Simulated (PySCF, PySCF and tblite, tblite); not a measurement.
**C₄H₉BClN: a path driven as rotation about a bond, and NMR exchange**

Aim: the barrier and rate of rotation about a bond in C₄H₉BClN (`C=CB(Cl)N(C)C`), and what it does to NMR lines.

Computed with tblite 0.8.0 (tight binding) and PySCF 2.14.0 (DFT, with response routines of our own); each step states its level. Atoms count from 0 throughout.

### Step 1. The starting structure

16 atoms, charge 0, multiplicity 1; geometry from: force field or distance geometry start.

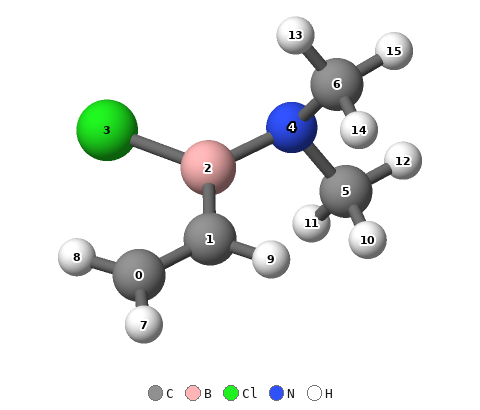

The starting geometry (carbon grey, boron pink, chlorine green, nitrogen blue, hydrogen white), atoms numbered.

### Step 2. GFN2-xTB relaxation, start minimum

What the job is given:

```
{"job": {"xc": "GFN2-xTB", "basis": "xTB", "kind": "relax"}, "charge": 0, "multiplicity": 1}
C      2.812400    -0.114700     0.101100
C      1.485000     0.035800     0.284400
B      0.431800    -0.333000    -0.811200
Cl     0.952800    -0.971300    -2.470000
N     -1.086500    -0.152700    -0.549100
C     -1.413300     1.257800    -0.297000
C     -1.529100    -0.997400     0.553500
H      3.502200     0.154800     0.899900
H      3.213100    -0.489300    -0.831900
H      1.137000     0.408900     1.253600
H     -0.932900     1.621500     0.640300
H     -1.083700     1.892600    -1.143200
H     -2.513800     1.383100    -0.190800
H     -1.288800    -2.068100     0.346500
H     -1.058200    -0.692500     1.520300
H     -2.635600    -0.926400     0.682100
```

The run is started by

```sh
OMP_NUM_THREADS=1 python ens_run.py task.json out
```

The driver reads the study from task.json and runs its stages one after another.

The program printed:

```text
step      E/eV     max force
  0    -594.25357    1.960
  1    -594.38936    1.639
  2    -594.50404    0.957
  3    -594.53965    0.581
  4    -594.56151    0.385
  5    -594.57036    0.257
  6    -594.57974    0.200
  7    -594.58315    0.202
  8    -594.58638    0.168
  9    -594.58848    0.131
 10    -594.59064    0.140
 11    -594.59276    0.144
 12    -594.59490    0.112
 13    -594.59652    0.093
 14    -594.59780    0.076
 15    -594.59904    0.114
 16    -594.60037    0.124
 17    -594.60178    0.106
 18    -594.60331    0.100
 19    -594.60505    0.127
 20    -594.60678    0.127
 21    -594.60802    0.087
 22    -594.60877    0.078
 23    -594.60938    0.077
 24    -594.61008    0.078
 25    -594.61081    0.082
 26    -594.61140    0.070
 27    -594.61184    0.062
 28    -594.61230    0.071
 29    -594.61290    0.074
 30    -594.61357    0.081
 31    -594.61416    0.066
 32    -594.61468    0.063
 33    -594.61523    0.072
 34    -594.61578    0.063
 35    -594.61616    0.058
 36    -594.61637    0.034
 37    -594.61650    0.028
 38    -594.61663    0.028
 39    -594.61678    0.031
 40    -594.61695    0.037
 41    -594.61721    0.052
 42    -594.61767    0.075
 43    -594.61858    0.099
 44    -594.62027    0.126
 45    -594.62321    0.205
 46    -594.62836    0.307
 47    -594.64047    0.433
 48    -594.65952    0.558
 49    -594.66981    1.047
 50    -594.74598    0.818
 51    -594.82500    0.486
 52    -594.85652    0.995
 53    -594.91432    0.634
 54    -594.93889    0.495
 55    -594.97562    0.504
 56    -595.01348    0.516
 57    -595.09063    0.508
 58    -595.14283    0.644
 59    -595.16845    0.615
 60    -595.21148    0.519
 61    -595.23978    0.489
 62    -595.28958    0.572
 63    -595.32189    0.485
 64    -595.34972    0.451
 65    -595.37348    0.495
 66    -595.39631    0.380
 67    -595.42531    0.411
 68    -595.45433    0.765
 69    -595.47337    0.481
 70    -595.49301    0.327
 71    -595.51157    0.768
 72    -595.53402    0.398
 73    -595.55020    0.332
 74    -595.56271    0.220
 75    -595.56847    0.192
 76    -595.57408    0.150
 77    -595.57688    0.106
 78    -595.57888    0.076
 79    -595.58010    0.073
 80    -595.58108    0.077
 81    -595.58209    0.070
 82    -595.58332    0.065
 83    -595.58442    0.067
 84    -595.58531    0.073
 85    -595.58605    0.069
 86    -595.58666    0.061
 87    -595.58714    0.047
 88    -595.58753    0.042
 89    -595.58789    0.047
 90    -595.58837    0.061
 91    -595.58907    0.073
 92    -595.59005    0.084
 93    -595.59137    0.108
 94    -595.59320    0.132
 95    -595.59575    0.138
 96    -595.59895    0.162
 97    -595.60212    0.165
 98    -595.60485    0.129
 99    -595.60695    0.133
100    -595.60685    0.186
101    -595.60952    0.086
102    -595.61024    0.066
103    -595.61091    0.045
104    -595.61122    0.028
105    -595.61146    0.028
106    -595.61164    0.023
107    -595.61177    0.020
108    -595.61185    0.020
109    -595.61191    0.016
110    -595.61197    0.019
111    -595.61205    0.026
112    -595.61214    0.023
113    -595.61222    0.020
114    -595.61230    0.021
115    -595.61238    0.021
116    -595.61247    0.022
117    -595.61255    0.019
118    -595.61264    0.022
119    -595.61274    0.021
120    -595.61283    0.017
121    -595.61288    0.014
122    -595.61291    0.014
123    -595.61294    0.014
124    -595.61296    0.010
125    -595.61298    0.007
126    -595.61300    0.010
127    -595.61301    0.010
128    -595.61302    0.009
129    -595.61304    0.008
130    -595.61307    0.008
131    -595.61309    0.010
132    -595.61311    0.010
133    -595.61312    0.009
134    -595.61314    0.010
135    -595.61317    0.011
136    -595.61319    0.013
137    -595.61322    0.013
138    -595.61325    0.012
139    -595.61329    0.013
140    -595.61332    0.015
141    -595.61336    0.013
142    -595.61339    0.017
143    -595.61344    0.019
144    -595.61349    0.020
145    -595.61356    0.018
146    -595.61361    0.018
147    -595.61365    0.013
148    -595.61369    0.015
149    -595.61372    0.014
150    -595.61375    0.012
151    -595.61377    0.012
152    -595.61379    0.014
153    -595.61380    0.007
154    -595.61381    0.010
155    -595.61382    0.008
156    -595.61382    0.005
157    -595.61383    0.004
158    -595.61383    0.004
159    -595.61383    0.003
160    -595.61383    0.002
```

Run time: 1.1 s. Hardware: 1 thread of AMD EPYC 7B13, shared host.

Gain 1.360 eV; displacement 1.16 Å root mean square.

### Step 3. Relaxed scan, rotation

What the job is given:

```
{"job": {"xc": "GFN2-xTB", "basis": "xTB", "coordinate": [["t", [1, 2, 4, 5], 0.25], ["t", [1, 2, 4, 6], 0.25], ["t", [3, 2, 4, 5], 0.25], ["t", [3, 2, 4, 6], 0.25]], "kind": "drive"}, "charge": 0, "multiplicity": 1}
C      2.937623    -0.613263    -0.163259
C      1.704312    -0.493512     0.317992
B      0.569163     0.327556    -0.374263
Cl     1.046116     1.433273    -1.647966
N     -0.780025     0.244766    -0.047522
C     -1.824489     1.033649    -0.668499
C     -1.332834    -0.652750     0.943480
H      3.705446    -1.180363     0.339315
H      3.226544    -0.145803    -1.090961
H      1.496022    -0.993358     1.257728
H     -2.349851     1.621237     0.089575
H     -1.397660     1.707251    -1.405835
H     -2.549020     0.379285    -1.161348
H     -0.554581    -1.260123     1.392444
H     -1.836812    -0.082650     1.729519
H     -2.067551    -1.316250     0.478189
```

The program printed:

```text
point  coordinate     E/eV
  0    102.300     -595.57861
  1    116.700     -595.49608
  2    131.000     -595.32096
  3    145.600     -595.07411
  4    160.700     -594.79546
  5    177.700     -594.65457
  6    194.500     -594.74091
  7    210.400     -594.99974
  8    225.100     -595.26098
  9    239.500     -595.45927
 10    253.700     -595.57634
 11    268.000     -595.61182
```

It took 4.5 s on 1 thread of AMD EPYC 7B13, shared host.

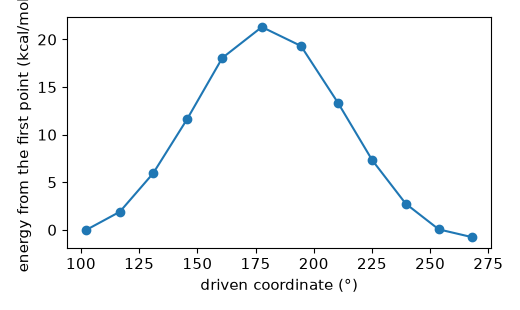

Energy along the scan.

### Step 4. Nudged elastic band, leg 1

The job, as its differences from that of step 3:

```diff
@@ -1,2 +1,2 @@
-{"job": {"xc": "GFN2-xTB", "basis": "xTB", "coordinate": [["t", [1, 2, 4, 5], 0.25], ["t", [1, 2, 4, 6], 0.25], ["t", [3, 2, 4, 5], 0.25], ["t", [3, 2, 4, 6], 0.25]], "kind": "drive"}, "charge": 0, "multiplicity": 1}
+{"job": {"xc": "GFN2-xTB", "basis": "xTB", "kind": "neb"}, "charge": 0, "multiplicity": 1}
 C      2.937623    -0.613263    -0.163259
```

The program printed:

```text
image   E - E0 / eV
  0       0.0000
  1       0.0833
  2       0.4918
  3       0.9661
  4       0.5991
  5       0.1443
  6      -0.0003
```

It took 3.3 s on 1 thread of AMD EPYC 7B13, shared host; peak memory 0.2 GiB.

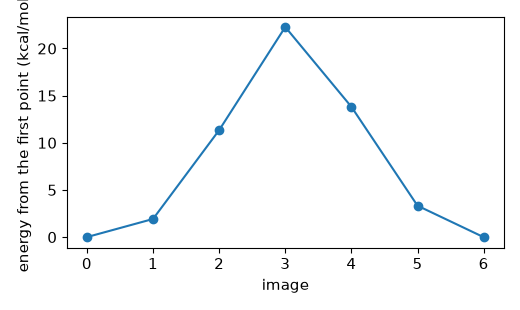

Energy along the band.

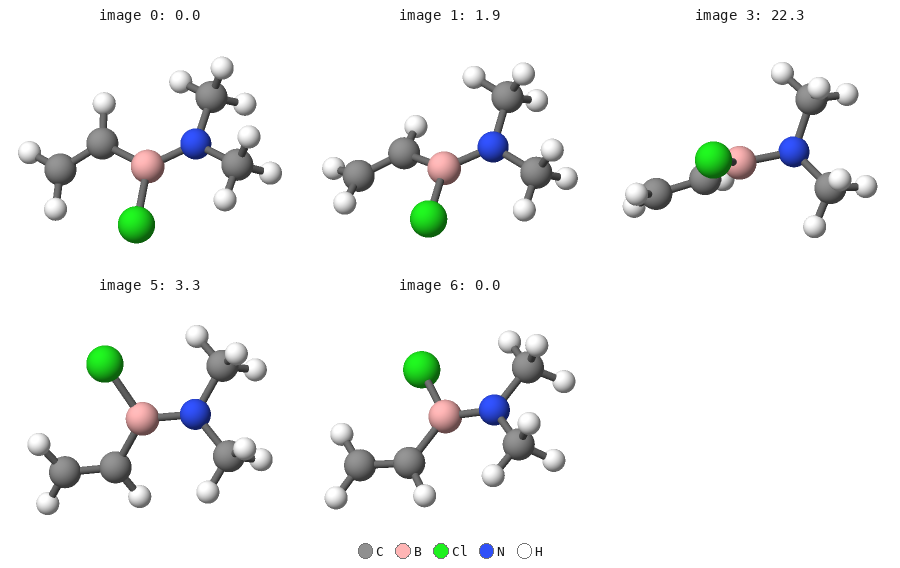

Images along the band, with energies in kcal/mol.

### Step 5. Saddle search, leg 1

What the job is given:

```
{"job": {"xc": "GFN2-xTB", "basis": "xTB", "kind": "saddle"}, "charge": 0, "multiplicity": 1}
C      2.976072    -0.490429    -0.441552
C      1.677244    -0.752240    -0.298337
B      0.586917     0.294405     0.066636
Cl     1.059161     1.927813     0.406549
N     -0.820176    -0.082955     0.075362
C     -1.657950     0.479511    -0.967871
C     -1.510780    -0.156756     1.348443
H      3.692286    -1.242229    -0.734785
H      3.370145     0.499315    -0.270844
H      1.339884    -1.764595    -0.487526
H     -2.055790     1.470236    -0.704372
H     -1.079619     0.569287    -1.885513
H     -2.498114    -0.196047    -1.147903
H     -0.837080    -0.555287     2.104335
H     -1.873129     0.826154     1.685858
H     -2.369071    -0.826183     1.251519
```

The program printed:

```text
step      E/eV     max force
  0    -594.64778   0.0266
  1    -594.65399   0.1124
  2    -594.65030   0.0321
  3    -594.65315   0.0294
  4    -594.65587   0.0827
  5    -594.65472   0.0158
  6    -594.65631   0.0127
  7    -594.65790   0.0455
  8    -594.65698   0.0103
  9    -594.65787   0.0130
 10    -594.65848   0.0122
 11    -594.65886   0.0110
 12    -594.65888   0.0014
lowest wavenumbers (cm-1): -141.6 59.2 126.3 145.9 169.9 202.5
```

It took 4.8 s on 1 thread of AMD EPYC 7B13, shared host; peak memory 0.2 GiB.

Point group Cs; 1 imaginary mode, 142i cm⁻¹, carried by C6, C5, Cl3, C1. Steps downhill from it reached both ends.

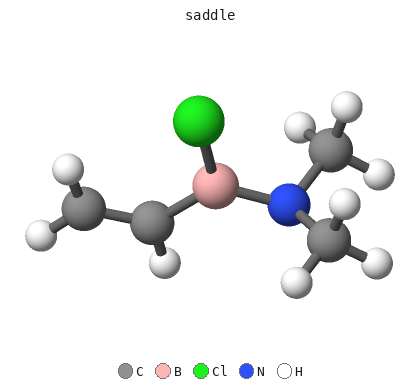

The saddle point.

### Step 6. Saddle search, other pyramid

What the job is given:

```
{"job": {"xc": "GFN2-xTB", "basis": "xTB", "kind": "saddle"}, "charge": 0, "multiplicity": 1}
C      2.986553    -0.459376    -0.390214
C      1.685165    -0.743777    -0.349734
B      0.565449     0.267273     0.020914
Cl     0.994978     1.898906     0.418914
N     -0.838140    -0.137871     0.038145
C     -1.215218    -1.091300     1.067295
C     -1.422536    -0.471636    -1.249275
H      3.734830    -1.190807    -0.652836
H      3.350755     0.529511    -0.158367
H      1.377368    -1.753938    -0.592328
H     -0.853875    -2.109408     0.858709
H     -0.806026    -0.765853     2.022287
H     -2.304118    -1.117360     1.141479
H     -1.163116     0.301933    -1.970134
H     -1.077315    -1.442230    -1.635754
H     -2.508739    -0.505524    -1.144965
```

The program printed:

```text
step      E/eV     max force
  0    -594.60165   0.3998
  1    -594.61848   0.0549
  2    -594.61870   0.0046
  3    -594.61871   0.0132
  4    -594.61873   0.0014
lowest wavenumbers (cm-1): -152.3 57.2 116.3 146.0 181.4 193.6
```

It took 3.3 s on 1 thread of AMD EPYC 7B13, shared host; peak memory 0.2 GiB.

Point group Cs; 1 imaginary mode, 152i cm⁻¹, carried by C5, C6, C1, Cl3. Steps downhill from it reached both ends.

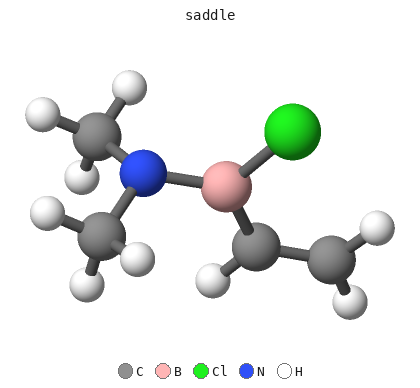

The saddle point.

(Part 1 of 2 ends here.)
